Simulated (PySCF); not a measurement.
## NMR shielding calculation of NF$_{3}$

- system: NF$_{3}$ (nitrogen trifluoride), SMILES FN(F)F
- method: GIAO WP04/def2-QZVP NMR shielding, non-relativistic, gas phase (PySCF 2.14.0)

The geometry comes from this level: GFN2-xTB. It belongs to a series of runs on one base structure; here: WP04/def2-QZVP; damp 0.1. Figures and captions count atoms from 1; the log counts them from 0 in places.

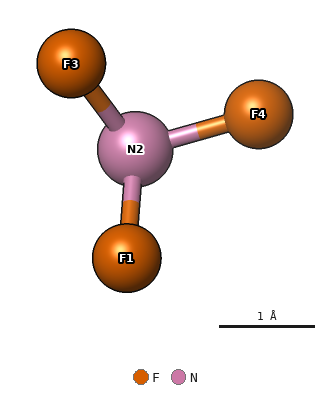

Fig. 1: The structure (ball-and-stick view, seen at a tilt; atoms are numbered from 1 in the order of the input).

## Key numbers

- outcome: converged
- total energy: −360.319026 hartree
- HOMO: −11.53 eV
- LUMO: −2.44 eV
- dipole moment: 0.17 D
- isotropic shielding, F: 40.4 to 40.9 ppm
- isotropic shielding, N: −179.6 ppm
- hardware: 1 CPU thread, shared host
- wall time: 12 s
- peak memory: 0.72 GiB

## Notes

Settings chosen away from the usual ones: WP04/def2-QZVP; damp 0.1.

## Input file
```
{"job": {"kind": "nmr", "xc": "WP04", "basis": "def2-QZVP", "pop": false, "scf": {"damp": 0.1}}, "charge": 0, "multiplicity": 1}
F     -0.538799     1.105105    -0.153473
N      0.001280     0.002135     0.427604
F     -0.682458    -1.020436    -0.149943
F      1.230211    -0.082031    -0.147042
```

The first line tells a small driver script what to run in PySCF; the rest is the geometry in Å.

Run as:
```bash
OMP_NUM_THREADS=1 python <driver script> task.json out
```

## What the program printed
```
damping 0.10 in the first 6 cycles
final grid: 45808 points
cycle   1  E = -360.0047606815  dE =  7.442e-01  |g| = 1.463e+00  |ddm| = 1.454e+00
cycle   2  E = -359.1532661053  dE =  8.515e-01  |g| = 2.828e+00  |ddm| = 1.306e+00
cycle   3  E = -358.1088685210  dE =  1.044e+00  |g| = 3.602e+00  |ddm| = 4.017e+00
cycle   4  E = -353.4719817063  dE =  4.637e+00  |g| = 6.607e+00  |ddm| = 4.733e+00
cycle   5  E = -351.1293000113  dE =  2.343e+00  |g| = 6.405e+00  |ddm| = 4.149e+01
cycle   6  E = -322.2734008569  dE =  2.886e+01  |g| = 1.472e+01  |ddm| = 4.019e+01
cycle   7  E = -340.7204128434  dE = -1.845e+01  |g| = 1.159e+01  |ddm| = 1.147e+01
cycle   8  E = -359.2322658258  dE = -1.851e+01  |g| = 2.144e+00  |ddm| = 7.759e+00
cycle   9  E = -358.1470718333  dE =  1.085e+00  |g| = 3.733e+00  |ddm| = 1.267e+01
cycle  10  E = -360.0066617013  dE = -1.860e+00  |g| = 1.369e+00  |ddm| = 8.043e-01
cycle  11  E = -360.2739875402  dE = -2.673e-01  |g| = 5.282e-01  |ddm| = 4.464e-01
cycle  12  E = -360.3093932507  dE = -3.541e-02  |g| = 2.510e-01  |ddm| = 2.509e-01
cycle  13  E = -360.3188499530  dE = -9.457e-03  |g| = 3.519e-02  |ddm| = 1.013e-01
cycle  14  E = -360.3190218303  dE = -1.719e-04  |g| = 5.111e-03  |ddm| = 1.305e-02
cycle  15  E = -360.3190235848  dE = -1.754e-06  |g| = 3.722e-03  |ddm| = 3.381e-03
cycle  16  E = -360.3190256063  dE = -2.022e-06  |g| = 4.948e-04  |ddm| = 1.501e-03
cycle  17  E = -360.3190256435  dE = -3.712e-08  |g| = 3.878e-05  |ddm| = 2.592e-04
cycle  18  E = -360.3190256437  dE = -2.362e-10  |g| = 1.577e-05  |ddm| = 2.720e-05
converged SCF energy = -360.3190256437

GIAO shielding tensors (ppm)
atom      isotropic    diamagn.    paramagn.     s11        s22        s33       span
  0 F       40.928     475.885    -434.957   -187.147      6.258    303.673    490.820
  1 N     -179.551     292.722    -472.272   -216.281   -215.779   -106.592    109.689
  2 F       40.672     475.890    -435.217   -187.733      5.808    303.943    491.676
  3 F       40.404     475.889    -435.484   -188.336      5.324    304.225    492.561
```

Hardware: one thread of Arm Neoverse V1. The machine was shared with other jobs.
